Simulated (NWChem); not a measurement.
## Run report: CH₅B, energy and gradient calculation

System: CH₅B, SMILES [H]B([H])C.
Method: PBE0/def2-SVP, RKS (NWChem 7.3.0).

The geometry comes from this level: GFN2-xTB.

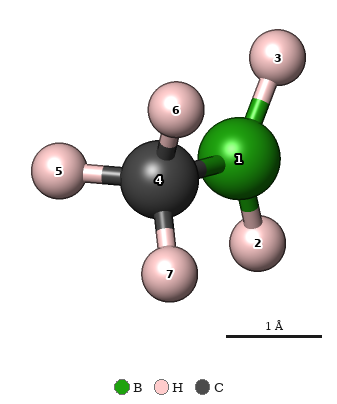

Fig. 1: The structure (ball-and-stick view, seen at a tilt; atoms are numbered from 1 in the order of the input). Bond lengths as drawn: B–C 1.56 Å, B–H 1.17 Å and C–H 1.09 Å.

Input:
```
start ch5b
memory 2200 mb
charge 0

geometry units angstroms noautosym nocenter noautoz
  B        0.444840       0.781100       0.006260
  H        1.614940       0.782320       0.008990
  H       -0.129680       1.798100      -0.061390
  C       -0.337160      -0.573970       0.039720
  H       -0.405600      -0.929380      -0.991140
  H       -1.358290      -0.496260       0.405500
  H        0.170950      -1.361910       0.592050
end

basis spherical bse
  * library def2-SVP
end

dft
  xc pbe0
  grid xfine
  convergence energy 1e-08
  iterations 100
  mulliken
  noprint "final vectors analysis"
end

task dft gradient
```

Launch command:
```bash
nwchem ch5b.nw > ch5b.out
```

What the program printed:
```
Northwest Computational Chemistry Package (NWChem) 7.3.0
             --------------------------------------------------------

           Job information
           ---------------

    nwchem branch   = 7.3.0
    use scalapack   = T
    input           = ch5b.nw
    prefix          = ch5b.
    data base       = ./ch5b.db
    status          = startup
    nproc           =        1

           Memory information
           ------------------

    heap     =     72089594 doubles =      550.0 Mbytes
    stack    =     72089599 doubles =      550.0 Mbytes
    global   =    144179200 doubles =     1100.0 Mbytes (distinct from heap & stack)
    total    =    288358393 doubles =     2200.0 Mbytes
    verify   = yes
    hardfail = no

           Directory information
           ---------------------

  0 permanent = .
  0 scratch   = .

                                NWChem Input Module
                                -------------------

 Scaling coordinates for geometry "geometry" by  1.889725989
 (inverse scale =  0.529177249)

                             Geometry "geometry" -> ""
                             -------------------------

 Output coordinates in angstroms (scale by  1.889725989 to convert to a.u.)

  No.       Tag          Charge          X              Y              Z
 ---- ---------------- ---------- -------------- -------------- --------------
    1 B                    5.0000     0.44484000     0.78110000     0.00626000
    2 H                    1.0000     1.61494000     0.78232000     0.00899000
    3 H                    1.0000    -0.12968000     1.79810000    -0.06139000
    4 C                    6.0000    -0.33716000    -0.57397000     0.03972000
    5 H                    1.0000    -0.40560000    -0.92938000    -0.99114000
    6 H                    1.0000    -1.35829000    -0.49626000     0.40550000
    7 H                    1.0000     0.17095000    -1.36191000     0.59205000

      Atomic Mass
      -----------

      B                 11.009310
      H                  1.007825
      C                 12.000000

 Effective nuclear repulsion energy (a.u.)      31.9310149073

            Nuclear Dipole moment (a.u.)
            ----------------------------
        X                 Y               Z
 ---------------- ---------------- ----------------
     0.1768027635     0.4810297504     0.4225994228

            XYZ format geometry
            -------------------
     7
 geometry
 B                     0.44484000     0.78110000     0.00626000
 H                     1.61494000     0.78232000     0.00899000
 H                    -0.12968000     1.79810000    -0.06139000
 C                    -0.33716000    -0.57397000     0.03972000
 H                    -0.40560000    -0.92938000    -0.99114000
 H                    -1.35829000    -0.49626000     0.40550000
 H                     0.17095000    -1.36191000     0.59205000

 ==============================================================================
                                internuclear distances
 ------------------------------------------------------------------------------
       center one      |      center two      | atomic units |  angstroms
 ------------------------------------------------------------------------------
    2 H                |   1 B                |     2.21118  |     1.17010
    3 H                |   1 B                |     2.21101  |     1.17002
    4 C                |   1 B                |     2.95720  |     1.56488
    5 H                |   4 C                |     2.06463  |     1.09255
    6 H                |   4 C                |     2.05498  |     1.08745
    7 H                |   4 C                |     2.05633  |     1.08816
 ------------------------------------------------------------------------------
                         number of included internuclear distances:          6
 ==============================================================================

 ==============================================================================
                                 internuclear angles
 ------------------------------------------------------------------------------
        center 1       |       center 2       |       center 3       |  degrees
 ------------------------------------------------------------------------------
    2 H                |   1 B                |   3 H                |   119.36
    2 H                |   1 B                |   4 C                |   120.04
    3 H                |   1 B                |   4 C                |   120.57
    1 B                |   4 C                |   5 H                |   107.03
    1 B                |   4 C                |   6 H                |   114.49
    1 B                |   4 C                |   7 H                |   113.86
    5 H                |   4 C                |   6 H                |   106.37
    5 H                |   4 C                |   7 H                |   105.82
    6 H                |   4 C                |   7 H                |   108.63
 ------------------------------------------------------------------------------
                            number of included internuclear angles:          9
 ==============================================================================

 Summary of "ao basis" -> "" (spherical)
 ------------------------------------------------------------------------------
       Tag                 Description            Shells   Functions and Types
 ---------------- ------------------------------  ------  ---------------------
 *                          def2-SVP                  on all atoms

                                 NWChem DFT Module
                                 -----------------

                      Basis "ao basis" -> "ao basis" (spherical)
                      -----
  [basis functions not shown]

 Summary of "ao basis" -> "ao basis" (spherical)
 ------------------------------------------------------------------------------
       Tag                 Description            Shells   Functions and Types
 ---------------- ------------------------------  ------  ---------------------
 B                          def2-SVP                 6       14   3s2p1d
 H                          def2-SVP                 3        5   2s1p
 C                          def2-SVP                 6       14   3s2p1d

 Summary of "ao basis" -> "ao basis" (spherical)
 ------------------------------------------------------------------------------
       Tag                 Description            Shells   Functions and Types
 ---------------- ------------------------------  ------  ---------------------
 B                          def2-SVP                 6       14   3s2p1d
 H                          def2-SVP                 3        5   2s1p
 C                          def2-SVP                 6       14   3s2p1d

  Caching 1-el integrals
  itol2e modified to match energy
  convergence criterion.
  tol_rho modified to match energy
  convergence criterion.

            General Information
            -------------------
          SCF calculation type: DFT
          Wavefunction type:  closed shell.
          No. of atoms     :     7
          No. of electrons :    16
           Alpha electrons :     8
            Beta electrons :     8
          Charge           :     0
          Spin multiplicity:     1
          Use of symmetry is: off; symmetry adaption is: off
          Maximum number of iterations: 100
          AO basis - number of functions:    53
                     number of shells:    27
          Convergence on energy requested:  1.00D-08
          Convergence on density requested:  1.00D-05
          Convergence on gradient requested:  5.00D-04

              XC Information
              --------------
                         PBE0 Method XC Functional
                     Hartree-Fock (Exact) Exchange  0.250
          PerdewBurkeErnzerhof Exchange Functional  0.750
            Perdew 1991 LDA Correlation Functional  1.000 local
           PerdewBurkeErnz. Correlation Functional  1.000 non-local

             Grid Information
             ----------------
          Grid used for XC integration:  xfine
          Radial quadrature: Mura-Knowles
          Angular quadrature: Lebedev.
          Tag              B.-S. Rad. Rad. Pts. Rad. Cut. Ang. Pts.
          ---              ---------- --------- --------- ---------
          B                   0.85      100           8.0      1454
          H                   0.35      100          10.0      1202
          C                   0.70      100           8.0      1454
          Grid pruning is: on
          Number of quadrature shells:   700
          Spatial weights used:  Erf1

          Convergence Information
          -----------------------
          Convergence aids based upon iterative change in
          total energy or number of iterations.
          Levelshifting, if invoked, occurs when the
          HOMO/LUMO gap drops below (HL_TOL):  1.00D-02
          DIIS, if invoked, will attempt to extrapolate
          using up to (NFOCK): 10 stored Fock matrices.

                    Damping( 0%)  Levelshifting(0.5)       DIIS
                  --------------- ------------------- ---------------
          dE  on:    start            ASAP                start
          dE off:    2 iters        100 iters           100 iters

      Screening Tolerance Information
      -------------------------------
          Density screening/tol_rho:  1.00D-11
          AO Gaussian exp screening on grid/accAOfunc:  18
          CD Gaussian exp screening on grid/accCDfunc:  20
          XC Gaussian exp screening on grid/accXCfunc:  20
          Schwarz screening/accCoul:  1.00D-09

      Superposition of Atomic Density Guess
      -------------------------------------

 Sum of atomic energies:         -64.62520024

      Non-variational initial energy
      ------------------------------

 Total energy =     -65.711280
 1-e energy   =    -147.599331
 2-e energy   =      49.957036
 HOMO         =      -0.388174
 LUMO         =      -0.036279

   Time after variat. SCF:      0.1

     ---------------------------------------------
      Total Density - Mulliken Population Analysis
     ---------------------------------------------

    Atom       Charge   Shell Charges
 -----------   ------   -------------------------------------------------------
    1 B    5     4.82   1.99  0.91  0.23  1.25  0.39  0.04
    2 H    1     1.05   0.74  0.30  0.01
    3 H    1     1.05   0.74  0.30  0.01
    4 C    6     6.47   1.99  0.96  0.22  2.17  1.11  0.02
    5 H    1     0.85   0.64  0.18  0.03
    6 H    1     0.88   0.66  0.19  0.03
    7 H    1     0.88   0.66  0.19  0.03
   Time prior to 1st pass:      0.1

 Grid_pts file          = ./ch5b.gridpts.0
 Record size in doubles =  12289        No. of grid_pts per rec  =   3070
 Max. records in memory =    366        Max. recs in file   = *********

           Memory utilization after 1st SCF pass:
           Heap Space remaining (MW):       34.03            34034962
          Stack Space remaining (MW):       72.09            72089108

   convergence    iter        energy       DeltaE   RMS-Dens  Diis-err    time
 ---------------- ----- ----------------- --------- --------- ---------  ------
 d= 0,ls=0.0,diis     1    -65.7739982554 -9.77D+01  7.29D-03  1.30D-01     1.9
 d= 0,ls=0.0,diis     2    -65.7892933995 -1.53D-02  2.78D-03  2.75D-02     3.3
 d= 0,ls=0.0,diis     3    -65.7920153022 -2.72D-03  1.06D-03  6.89D-03     4.8
 d= 0,ls=0.0,diis     4    -65.7929215624 -9.06D-04  1.62D-04  7.81D-05     6.3
 d= 0,ls=0.0,diis     5    -65.7929338476 -1.23D-05  3.35D-05  3.22D-06     7.7
 d= 0,ls=0.0,diis     6    -65.7929343846 -5.37D-07  5.58D-06  1.30D-07     9.3
 d= 0,ls=0.0,diis     7    -65.7929344036 -1.90D-08  6.69D-07  1.24D-09    10.8
 d= 0,ls=0.0,diis     8    -65.7929344038 -1.95D-10  1.68D-07  9.58D-11    12.3

         Total DFT energy =      -65.792934403788
      One electron energy =     -149.888802739654
           Coulomb energy =       63.400437223223
    Exchange-Corr. energy =      -11.235583794621
 Nuclear repulsion energy =       31.931014907264

 Numeric. integr. density =       15.999999977546

     Total iterative time =     12.2s

     ---------------------------------------------
      Total Density - Mulliken Population Analysis
     ---------------------------------------------

    Atom       Charge   Shell Charges
 -----------   ------   -------------------------------------------------------
    1 B    5     4.95   1.99  0.84  0.20  1.49  0.39  0.04
    2 H    1     1.02   0.75  0.25  0.01
    3 H    1     1.02   0.75  0.25  0.01
    4 C    6     6.19   1.99  0.87  0.22  2.14  0.95  0.02
    5 H    1     0.93   0.72  0.18  0.03
    6 H    1     0.95   0.74  0.18  0.03
    7 H    1     0.94   0.73  0.18  0.03

     -------------------------------------------
      Total Density - Lowdin Population Analysis
     -------------------------------------------

    Atom       Charge   Shell Charges
 -----------   ------   -------------------------------------------------------
    1 B    5     4.93   1.97  0.56  0.27  1.36  0.65  0.11
    2 H    1     1.04   0.65  0.35  0.04
    3 H    1     1.04   0.65  0.35  0.04
    4 C    6     6.16   1.96  0.56  0.31  1.91  1.35  0.05
    5 H    1     0.93   0.61  0.25  0.07
    6 H    1     0.96   0.63  0.26  0.07
    7 H    1     0.95   0.63  0.26  0.07

 center of mass
 --------------
 x =   0.05005452 y =   0.10126136 z =   0.03363350

 moments of inertia (a.u.)
 ------------------
          67.765994459261         -28.463739526413           0.601922348856
         -28.463739526413          34.805052524913           1.563193750271
           0.601922348856           1.563193750271          91.690823164699

     Multipole analysis of the density
     ---------------------------------

     L   x y z        total         alpha         beta         nuclear
     -   - - -        -----         -----         ----         -------
     0   0 0 0     -0.000000     -8.000000     -8.000000     16.000000

     1   1 0 0     -0.120995     -0.148899     -0.148899      0.176803
     1   0 1 0     -0.231586     -0.356308     -0.356308      0.481030
     1   0 0 1     -0.039023     -0.230811     -0.230811      0.422599

     2   2 0 0    -11.583568    -17.103147    -17.103147     22.622726
     2   1 1 0     -0.216800     -8.584082     -8.584082     16.951365
     2   1 0 1      0.043147      0.184982      0.184982     -0.326818
     2   0 2 0    -11.762539    -27.017049    -27.017049     42.271558
     2   0 1 1      0.174568      0.626691      0.626691     -1.078815
     2   0 0 2    -10.041585     -7.718416     -7.718416      5.395248

            General Information
            -------------------
          SCF calculation type: DFT
          Wavefunction type:  closed shell.
          No. of atoms     :     7
          No. of electrons :    16
           Alpha electrons :     8
            Beta electrons :     8
          Charge           :     0
          Spin multiplicity:     1
          Use of symmetry is: off; symmetry adaption is: off
          Maximum number of iterations: 100
          AO basis - number of functions:    53
                     number of shells:    27
          Convergence on energy requested:  1.00D-08
          Convergence on density requested:  1.00D-05
          Convergence on gradient requested:  5.00D-04

              XC Information
              --------------
                         PBE0 Method XC Functional
                     Hartree-Fock (Exact) Exchange  0.250
          PerdewBurkeErnzerhof Exchange Functional  0.750
            Perdew 1991 LDA Correlation Functional  1.000 local
           PerdewBurkeErnz. Correlation Functional  1.000 non-local

             Grid Information
             ----------------
          Grid used for XC integration:  xfine
          Radial quadrature: Mura-Knowles
          Angular quadrature: Lebedev.
          Tag              B.-S. Rad. Rad. Pts. Rad. Cut. Ang. Pts.
          ---              ---------- --------- --------- ---------
          B                   0.85      100           8.0      1454
          H                   0.35      100          10.0      1202
          C                   0.70      100           8.0      1454
          Grid pruning is: on
          Number of quadrature shells:   700
          Spatial weights used:  Erf1

          Convergence Information
          -----------------------
          Convergence aids based upon iterative change in
          total energy or number of iterations.
          Levelshifting, if invoked, occurs when the
          HOMO/LUMO gap drops below (HL_TOL):  1.00D-02
          DIIS, if invoked, will attempt to extrapolate
          using up to (NFOCK): 10 stored Fock matrices.

                    Damping( 0%)  Levelshifting(0.5)       DIIS
                  --------------- ------------------- ---------------
          dE  on:    start            ASAP                start
          dE off:    2 iters        100 iters           100 iters

      Screening Tolerance Information
      -------------------------------
          Density screening/tol_rho:  1.00D-11
          AO Gaussian exp screening on grid/accAOfunc:  18
          CD Gaussian exp screening on grid/accCDfunc:  20
          XC Gaussian exp screening on grid/accXCfunc:  20
          Schwarz screening/accCoul:  1.00D-09

                            NWChem DFT Gradient Module
                            --------------------------

  charge          =   0.00
  wavefunction    = closed shell

                         DFT ENERGY GRADIENTS

    atom               coordinates                        gradient
                 x          y          z           x          y          z
   1 B       0.840626   1.476065   0.011830    0.012794   0.022346  -0.000370
   2 H       3.051794   1.478370   0.016989   -0.020691  -0.001055   0.000165
   3 H      -0.245060   3.397916  -0.116010    0.009188  -0.018462   0.001444
   4 C      -0.637140  -1.084646   0.075060   -0.003903  -0.009798  -0.007055
   5 H      -0.766473  -1.756274  -1.872983   -0.000366   0.002254   0.010703
   6 H      -2.566796  -0.937795   0.766284    0.008748  -0.001699  -0.001670
   7 H       0.323049  -2.573637   1.118812   -0.005769   0.006414  -0.003217

                 ----------------------------------------
                 |  Time  |  1-e(secs)   |  2-e(secs)   |
                 ----------------------------------------
                 |  CPU   |       0.00   |       0.52   |
                 ----------------------------------------
                 |  WALL  |       0.00   |       0.52   |
                 ----------------------------------------

 Task  times  cpu:       15.0s     wall:       15.0s
 Total times  cpu:       15.0s     wall:       15.0s
```

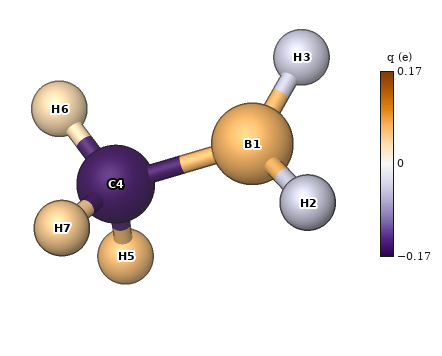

Fig. 2: Löwdin charges, as the colour of each atom (ball-and-stick view, seen at a tilt; atoms are numbered from 1 in the order of the input). By element: B +0.07, H −0.04 to +0.07 and C −0.16 e.

Key numbers:

```json
{"quantity": "outcome", "value": "converged"}
{"quantity": "total energy", "value": "−65.792934 hartree"}
{"quantity": "basis functions", "value": "53"}
{"quantity": "largest force", "value": "1.324 eV/Å"}
{"quantity": "dipole moment", "value": "0.67 D"}
{"quantity": "hardware", "value": "1 thread of AMD EPYC (Zen 3), 16 GiB of memory available, shared host"}
{"quantity": "wall time", "value": "16 s"}
{"quantity": "peak memory", "value": "0.13 GiB"}
```
